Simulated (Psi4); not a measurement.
# CISD/jun-cc-pV(D+d)Z run of F2Mg (SMILES [F][Mg][F])

What is the energy change on altering one bond length of F2Mg at CISD/jun-cc-pV(D+d)Z? Input form: an ASE script.

Program for the calculation: Psi4 1.11.

**1. The system as given**

F2Mg: 3 atoms, total charge 0, spin state singlet. SMILES: `[F][Mg][F]`. Geometry: relaxed at PBE0-D4/def2-TZVP.

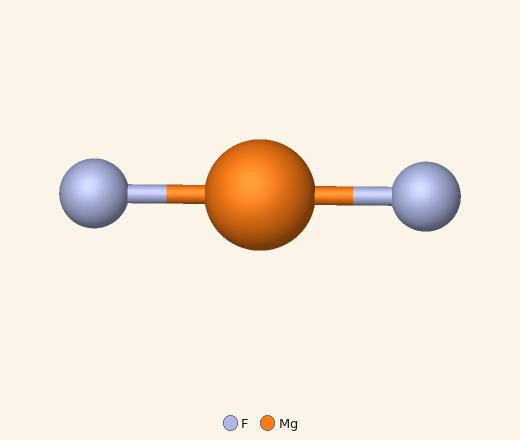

Viewed from a chosen angle; fluorine light blue, magnesium orange.

**2. The energy at CISD/jun-cc-pV(D+d)Z**

f2mg.xyz reads:

```xyz
3
F2Mg
F     -1.414800     0.734800    -0.700800
Mg    -0.003600    -0.021600    -0.004400
F      1.407500    -0.778000     0.691900
```

f2mg_ase.py reads:

```python
import numpy as np
from ase.calculators.psi4 import Psi4
from ase.io import read

mol = read('f2mg.xyz')
calc = Psi4(atoms=mol, method='cisd', basis='jun-cc-pV(D+d)Z', memory='1600MB', num_threads=1, charge=0, multiplicity=1, label='calc')
calc.psi4.set_options({'scf_type': 'pk', 'freeze_core': True})
mol.calc = calc

print(f'energy: {mol.get_potential_energy():.6f} eV')
```

On the command line:

```
$ python f2mg_ase.py
```

calc.dat, cut to the lines that bear on the results:

```text
[...]
  Running in c1 symmetry.
[...]
  Nuclear repulsion =   77.741575511207913
[...]
  Multiplicity = 1
[...]
  Nalpha       = 15
  Nbeta        = 15
[...]
    Number of basis functions: 63
[...]
   @RHF iter   1:  -398.48928127727191   -1.21533e+00   1.03833e-02 DIIS/ADIIS
[...]
   @RHF iter  10:  -398.64279245845842   -4.43379e-12   4.15418e-09 DIIS
[...]
    Orbital Energies [Eh]
    ---------------------
    Doubly Occupied:
       1A    -49.076199     2A    -26.221123     3A    -26.221109
       4A     -3.817406     5A     -2.339624     6A     -2.339624
       7A     -2.339071     8A     -1.488024     9A     -1.481480
      10A     -0.610697    11A     -0.588589    12A     -0.573406
      13A     -0.573406    14A     -0.572890    15A     -0.572890
[...]
  @RHF Final Energy:  -398.64279245845842
   => Energetics <=
    Nuclear Repulsion Energy =             77.7415755112079125
    One-Electron Energy =                -715.1376578017365091
    Two-Electron Energy =                 238.7532898320702088
    Total Energy =                       -398.6427924584584161
[...]
 Multipole Moments:
 ------------------------------------------------------------------------------------
     Multipole            Electronic (a.u.)      Nuclear  (a.u.)        Total (a.u.)
 ------------------------------------------------------------------------------------
 L = 1.  Multiply by 2.5417464519 to convert [e a0] to [Debye]
 Dipole X            :          0.0001201            0.0000369            0.0001571
 Dipole Y            :         -0.0000028            0.0000000           -0.0000028
 Dipole Z            :          0.0001174            0.0000369            0.0001544
 Magnitude           :                                                    0.0002203
[...]
      * SCS-MP2 total energy:                 -399.049848081205
[...]
      * MP2 total energy:                     -399.066613153015
[...]
      * CISD total energy:                    -399.034843129725
[...]
```

On the terminal:

```text
energy: -10858.291154 eV
```

Run time: 4.5 s. Hardware: 1 thread of Intel Xeon 6975P-C (Granite Rapids), shared host; peak memory 0.39 GiB.

**3. The distorted shape**

run.py reads:

```python
import numpy as np
from ase.calculators.psi4 import Psi4
from ase import Atoms

atoms = Atoms(['F', 'Mg', 'F'], positions=[
    [-3.531484, 1.869418, -1.745267],
    [-2.120284, 1.113018, -1.048867],
    [1.407500, -0.778000, 0.691900],
])
calc = Psi4(atoms=atoms, method='cisd', basis='jun-cc-pV(D+d)Z', memory='1600MB', num_threads=1, charge=0, multiplicity=1, label='calc')
calc.psi4.set_options({'scf_type': 'pk', 'freeze_core': True})
atoms.calc = calc

print(f'energy: {atoms.get_potential_energy():.6f} eV')
```

On the command line:

```
$ python run.py
```

calc.dat, cut to the lines that bear on the results:

```text
[...]
  Running in c1 symmetry.
[...]
  Nuclear repulsion =   52.840140989344931
[...]
  Multiplicity = 1
[...]
  Nalpha       = 15
  Nbeta        = 15
[...]
    Number of basis functions: 63
[...]
   @RHF iter   1:  -398.21261198534120   -1.12996e+00   1.11547e-02 DIIS/ADIIS
[...]
   @RHF iter  13:  -398.40783990884671   -4.37694e-12   2.69204e-09 DIIS
[...]
    Orbital Energies [Eh]
    ---------------------
    Doubly Occupied:
       1A    -49.288219     2A    -26.305234     3A    -26.022089
       4A     -4.012003     5A     -2.534096     6A     -2.534096
       7A     -2.532010     8A     -1.566813     9A     -1.249571
      10A     -0.679485    11A     -0.653369    12A     -0.653369
      13A     -0.352420    14A     -0.352420    15A     -0.337319
[...]
  @RHF Final Energy:  -398.40783990884671
   => Energetics <=
    Nuclear Repulsion Energy =             52.8401409893449312
    One-Electron Energy =                -664.3509303623343385
    Two-Electron Energy =                 213.1029494641427107
    Total Energy =                       -398.4078399088466540
[...]
 Multipole Moments:
 ------------------------------------------------------------------------------------
     Multipole            Electronic (a.u.)      Nuclear  (a.u.)        Total (a.u.)
 ------------------------------------------------------------------------------------
 L = 1.  Multiply by 2.5417464519 to convert [e a0] to [Debye]
 Dipole X            :         -3.3930972           -0.7818256           -4.1749228
 Dipole Y            :          1.8188806            0.4191061            2.2379867
 Dipole Z            :         -1.6742503           -0.3857691           -2.0600194
 Magnitude           :                                                    5.1654859
[...]
      * SCS-MP2 total energy:                 -398.828266027109
[...]
      * MP2 total energy:                     -398.846118767389
[...]
      * CISD total energy:                    -398.805552639935
[...]
```

The script printed:

```text
energy: -10852.051842 eV
```

It took 6 s on 1 thread of Intel Xeon 6975P-C (Granite Rapids), shared host; peak memory 0.4 GiB.

**4. Results**

Level: CISD/jun-cc-pV(D+d)Z, 7 core orbitals frozen.

| quantity | value |
| --- | --- |
| first shape: total energy | -399.03484 Eh |
| first shape: HOMO energy (Hartree–Fock orbitals) | -15.59 eV |
| first shape: LUMO energy (Hartree–Fock orbitals) | 0.02 eV |
| first shape: HOMO–LUMO gap (Hartree–Fock orbitals) | 15.61 eV |
| first shape: correlation energy (7 core orbitals frozen) | -392.1 mEh |
| distorted shape: total energy | -398.80555 Eh |
| distorted shape: HOMO energy (Hartree–Fock orbitals) | -9.18 eV |
| distorted shape: LUMO energy (Hartree–Fock orbitals) | -3.73 eV |
| distorted shape: HOMO–LUMO gap (Hartree–Fock orbitals) | 5.44 eV |
| distorted shape: correlation energy (7 core orbitals frozen) | -397.7 mEh |
| energy change with the Mg2–F3 bond stretched from 1.746 to 4.365 Å | 6.239 eV |

What this shows: One bond (distorted shape) is far stretched, which a spin-restricted single reference describes badly; a broken-symmetry solution may lie lower. With the Mg2–F3 bond stretched from 1.746 to 4.365 Å the energy rises by 6.24 eV (602 kJ/mol). The first shape isn't relaxed at this level, so the change isn't measured from a minimum. A restricted reference can't describe the breaking bond well at this length.
